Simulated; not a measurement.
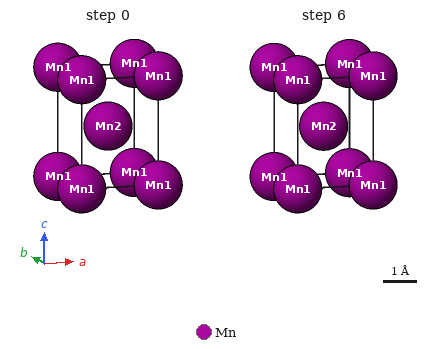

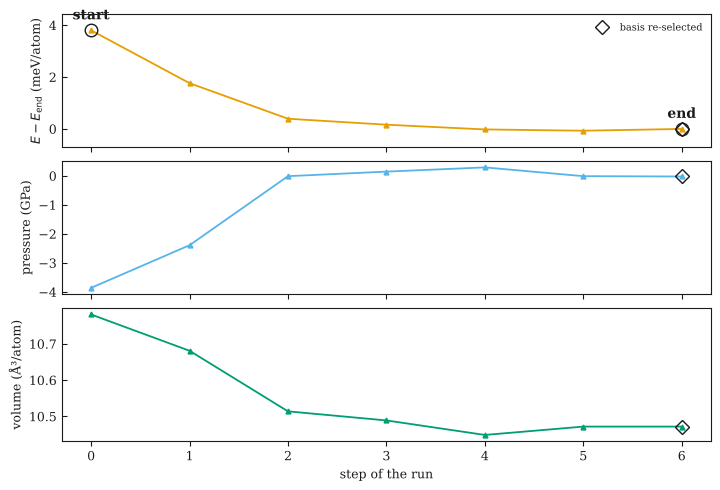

First and last geometry of a relaxation of solid Mn$_{2}$ (a generated structure, set up in I4/mmm), with the history of the run. Style: spheres-only. Shown: the cell of the calculation, slightly off an axis.

These are results of an electronic-structure code, DFT, PBEsol, PAW, plane waves, not measurements.

The input:
```yaml
crystal:
  lattice:
    - [2.500000, 0.000000, 0.000000]
    - [0.000000, 2.500000, 0.000000]
    - [0.000000, 0.000000, 3.450000]
  atoms:
    - { symbol: Mn, position: [0.000000, 0.000000, 0.000000], spin: 2.5 }
    - { symbol: Mn, position: [0.500000, 0.500000, 0.500000], spin: -2.5 }
kpoints:
  mp_grid: { grid: [10, 10, 8] }
hamiltonian:
  xc: pbesol
magnetization:
  spin_polarized: true
scf:
  occupations: { method: fermi_dirac, width: 0.1 }
relax:
  f_tol: 0.01
  max_steps: 80
  escape_saddle: false
  adjacent_minimum: "off"
  cell: { fix: [] }
output:
  forces: true
  eigenvalues: true
  populations: true
```

Q: Did the run converge, and what did it change?

A: It converged. Over 5 accepted moves (6 points after the start) the energy falls by 3.8 meV per atom. All forces vanish by symmetry, so only the cell relaxes. Pressure: −3.86 GPa at the start and −0.02 GPa at the end. The SCF was repeated once at an unchanged geometry on a basis and grid sized afresh for the cell, which shifted the energy by 0.1 meV per atom at most. The atoms keep their places relative to the cell (all moves are under 0.005 Å). The drawn cell changes as follows: a = b 2.500 → 2.464 Å (−1.4 %), c unchanged at 3.450 Å; the volume changes by −2.9 %. Near-neighbour distances that change, for instance: Mn1–Mn1 2.500 → 2.464 Å, Mn1–Mn2 2.470 → 2.452 Å. The space group stays I4/mmm (No. 139). The run took about 60 core-seconds on a shared host.
